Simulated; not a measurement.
# Calculations on BH3Cl

### Relaxation

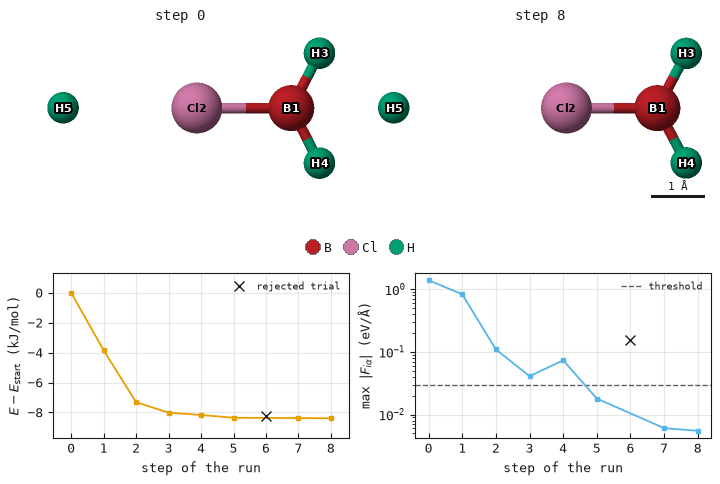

First and last geometry of a relaxation of BH3Cl (multiplicity 2), with the history of the run. A ball-and-stick model, seen face on.

The run was meant to prepare an end point of a later path (reaction) calculation, from a guessed geometry; whether the relaxed structure still is that end point isn't judged here.

Theory: UKS B3LYP-D4/def2-mTZVP.

Input
```yaml
crystal:
  periodic: [false, false, false]
  atoms:
    - { symbol: B, position_ang: [0.0, -1.0e-06, -0.08605] }
    - { symbol: Cl, position_ang: [0.0, 1.0e-05, 1.733342] }
    - { symbol: H, position_ang: [1.048128, -2.0e-06, -0.628317] }
    - { symbol: H, position_ang: [-1.048128, -2.0e-06, -0.628317] }
    - { symbol: H, position_ang: [0.0, -5.0e-06, 4.309342] }
magnetization:
  spin_polarized: true
  initial_magnetization: 1
basis:
  gaussian: { orbitals: def2-mTZVP }
hamiltonian:
  xc: b3lyp
  dispersion: d4
relax:
  f_tol: 0.03
  max_steps: 50
```

Run as
```bash
dft run input.yaml --threads 1 --pin off --max-ram 2048MiB --backend cpu --events-out ev --progress --plain --runs-dir out
```

**Did the run converge, and what did it change?**

It converged. After 7 accepted moves (8 points after the start) the energy has fallen by 8.39 kJ/mol. Largest force component: 1.4 eV/Å at the start, 0.0055 eV/Å at the end. The line search rejected the trial step at point 6 of the run, counted from 0. The forces were under the threshold at step 5 (counted from 0), but the run went on from there. The atom that moves furthest after the best rigid fit is H5 (0.56 Å). By element the largest moves are H 0.56 Å, Cl 0.19 Å, B 0.12 Å. Some distances before and after: B1–Cl2 1.819 → 1.752 Å.

Limits of the set-up: the start holds two separate molecules, 2.6 Å apart at their closest, whose relative position is a soft coordinate.

### Relaxation

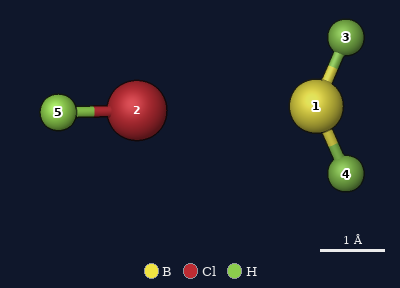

This is the input geometry for a relaxation of BH3Cl (multiplicity 2). The picture is a ball-and-stick view, seen at a tilt.

The run was meant to prepare an end point of a later path (reaction) calculation, from a guessed geometry; whether the relaxed structure still is that end point isn't judged here.

The calculation used an electronic-structure code, UKS B3LYP-D4/def2-mTZVP.

Input file:
```yaml
crystal:
  periodic: [false, false, false]
  atoms:
    - { symbol: B, position_ang: [0.0, 0.0, -0.352694] }
    - { symbol: Cl, position_ang: [0.0, 0.0, 2.712078] }
    - { symbol: H, position_ang: [1.072283, 0.0, -0.856572] }
    - { symbol: H, position_ang: [-1.072283, 0.0, -0.856572] }
    - { symbol: H, position_ang: [0.0, 0.0, 4.05376] }
magnetization:
  spin_polarized: true
  initial_magnetization: 1
basis:
  gaussian: { orbitals: def2-mTZVP }
hamiltonian:
  xc: b3lyp
  dispersion: d4
relax:
  f_tol: 0.03
  max_steps: 50
output:
  orbitals: {}
```

Command:
```bash
dft run input.yaml --threads 1 --pin off --max-ram 2048MiB --backend cpu --events-out ev --progress --plain --runs-dir out
```

Predict the outcome.

Answer. After 3 geometry steps the energy has fallen by 0.049 eV. The largest force component goes from 0.99 to 0.029 eV/Å. Cl2 moves most after the best rigid fit: 0.30 Å. By element the largest moves are Cl 0.30 Å, H 0.26 Å, B 0.19 Å. Among the contacts that change: Cl2–H5 1.342 → 1.300 Å. The run took 7.6 s on 1 thread of Arm Neoverse V2, with other jobs on the host, peak memory 0.11 GiB.

History of the run:

```csv
step,"E − E(0), eV","largest force component, eV/Å"
0,0.0000,0.9914
1,-0.0399,0.5373
2,-0.0473,0.2752
3,-0.0487,0.0287
```

Final geometry:

```xyz
5

B     0.0000    0.0000   -0.5384
Cl    0.0000    0.0000    3.0136
H     1.0709    0.0000   -1.0443
H    -1.0709    0.0000   -1.0443
H     0.0000    0.0000    4.3134
```

The end point in the same view:

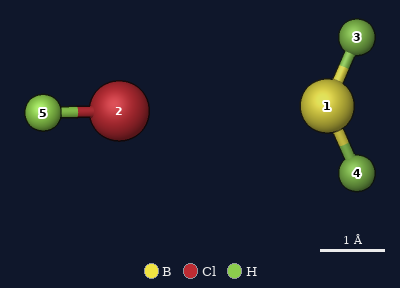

Limits of the set-up: the start holds two separate molecules, 3.1 Å apart at their closest, whose relative position is a soft coordinate.

### Path

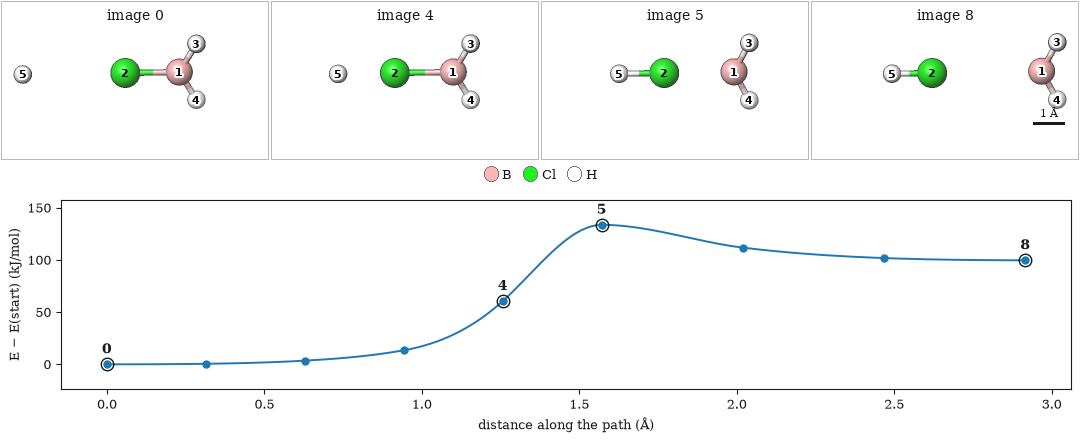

A nudged-elastic-band calculation for BH3Cl (multiplicity 2), made up at the start of BH2Cl and H. Images are numbered from 0 (start) to 8 (end). The picture is a ball-and-stick view, seen at a tilt.

Level of theory: UKS B3LYP-D4/def2-mTZVP.

Input
```yaml
crystal:
  periodic: [false, false, false]
  atoms:
    - { symbol: B, position_ang: [0.0, -0.000138, -0.203492] }
    - { symbol: Cl, position_ang: [0.0, -0.004653, 1.548285] }
    - { symbol: H, position_ang: [1.043988, 0.001409, -0.759488] }
    - { symbol: H, position_ang: [-1.043988, 0.001409, -0.759488] }
    - { symbol: H, position_ang: [0.0, 0.001972, 4.874183] }
magnetization:
  spin_polarized: true
  initial_magnetization: 1
basis:
  gaussian: { orbitals: def2-mTZVP }
hamiltonian:
  xc: b3lyp
  dispersion: d4
neb:
  order_check: false
  images: 7
  f_tol: 0.05
  max_iterations: 60
  final_atoms:
    - { symbol: B, position_ang: [0.0, 0.00053944, -0.5384179] }
    - { symbol: Cl, position_ang: [0.0, -0.00075707, 3.01355086] }
    - { symbol: H, position_ang: [1.070887, 0.00072408, -1.04425887] }
    - { symbol: H, position_ang: [-1.070887, 0.00072408, -1.04425887] }
    - { symbol: H, position_ang: [0.0, -0.00123153, 4.31338478] }
  initial_path:
    images:
      - { positions_ang: [[0.0, -0.000138, -0.203492], [0.0, -0.004653, 1.548285], [1.043988, 0.001409, -0.759488], [-1.043988, 0.001409, -0.759488], [0.0, 0.001972, 4.874183]] }
      - { positions_ang: [[0.0, -5.133e-05, -0.15261899], [0.0, -0.0035548, 1.68871374], [1.040616, 0.00114198, -0.71836599], [-1.040616, 0.00114198, -0.71836599], [0.0, 0.00132117, 4.60063723]] }
      - { positions_ang: [[0.0, 3.535e-05, -0.10174599], [0.0, -0.0024566, 1.82914249], [1.037244, 0.00087496, -0.67724398], [-1.037244, 0.00087496, -0.67724398], [0.0, 0.00067034, 4.32709146]] }
      - { positions_ang: [[0.0, 0.00012202, -0.05087298], [0.0, -0.0013584, 1.96957123], [1.033872, 0.00060794, -0.63612197], [-1.033872, 0.00060794, -0.63612197], [0.0, 1.951e-05, 4.0535457]] }
      - { positions_ang: [[0.0, 0.00020869, 2.0e-08], [0.0, -0.00026021, 2.10999997], [1.0305, 0.00034092, -0.59499996], [-1.0305, 0.00034092, -0.59499996], [0.0, -0.00063132, 3.77999993]] }
      - { positions_ang: [[0.0, 0.00029138, -0.13460446], [0.0, -0.00038442, 2.33588769], [1.04059675, 0.00043671, -0.70731469], [-1.04059675, 0.00043671, -0.70731469], [0.0, -0.00078138, 3.91334614]] }
      - { positions_ang: [[0.0, 0.00037407, -0.26920894], [0.0, -0.00050864, 2.56177542], [1.0506935, 0.0005325, -0.81962941], [-1.0506935, 0.0005325, -0.81962941], [0.0, -0.00093143, 4.04669235]] }
      - { positions_ang: [[0.0, 0.00045675, -0.40381342], [0.0, -0.00063285, 2.78766314], [1.06079025, 0.00062829, -0.93194414], [-1.06079025, 0.00062829, -0.93194414], [0.0, -0.00108148, 4.18003856]] }
      - { positions_ang: [[0.0, 0.00053944, -0.5384179], [0.0, -0.00075707, 3.01355086], [1.070887, 0.00072408, -1.04425887], [-1.070887, 0.00072408, -1.04425887], [0.0, -0.00123153, 4.31338478]] }
```

Launched with:
```bash
dft run input.yaml --threads 1 --pin off --max-ram 2048MiB --backend cpu --events-out ev --progress --plain --runs-dir out
```

Question: Describe the mechanism and the energy profile.

Answer: Forward barrier 133.7 kJ/mol, backward barrier 34.0 kJ/mol, with image 5 at the top; the reaction energy is +99.7 kJ/mol. Breaking: B1–Cl2 (1.75 → 2.26 at the top → 3.55 Å). Forming: Cl2–H5 (3.33 → 1.46 at the top → 1.30 Å). The band converged in 9 iterations. The largest component of the band force went from 3 to 0.024 eV/Å. The climbing image converged on the top of the path. Its vibrational analysis gives 2 imaginary modes over 30i cm⁻¹, so it isn't confirmed as a transition state.

Limits of the set-up: the start holds two separate molecules, 3.3 Å apart at their closest, whose relative position is a soft coordinate.
